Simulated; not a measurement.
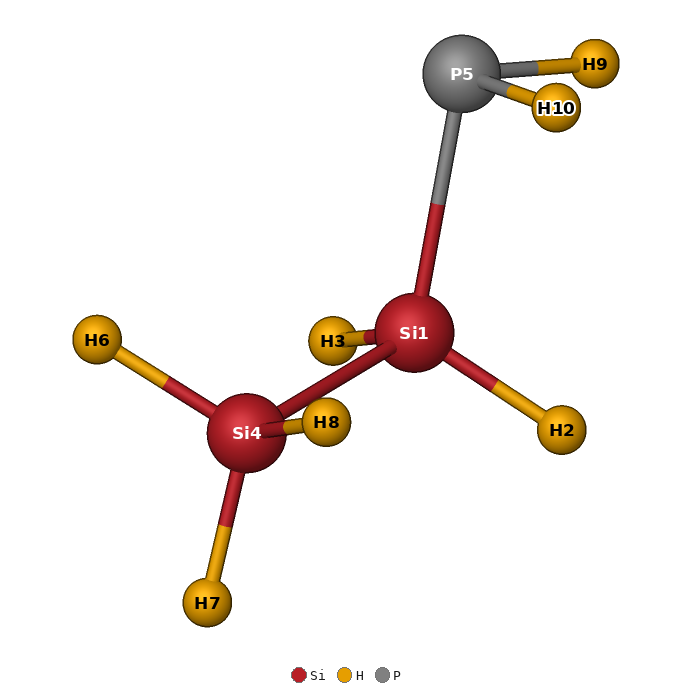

Sticks follow a distance rule. Harmonic vibrations computed with RKS PBE0-D4/def2-TZVP at a stationary point of the same level.

Question: Minimum or transition state?

Answer: A minimum: no imaginary frequency, and the lowest mode lies at 91 cm⁻¹.

Question: How many vibrational modes are there, and where do they lie?

Answer: 24 modes: 91, 103, 136, 350, 399, 461, 480, 488, 638, 664, 737, 787, 879, 926, 937, 942, 1091, 2200, 2212, 2214, 2225, 2228, 2403, 2413 cm⁻¹.

Cost: the PBE0-D4/def2-TZVP vibrational analysis behind this (10 atoms in its input) needed 81 s of wall time on 4 threads of Intel Xeon Platinum 8259CL. The host was shared, and the program was a development build.
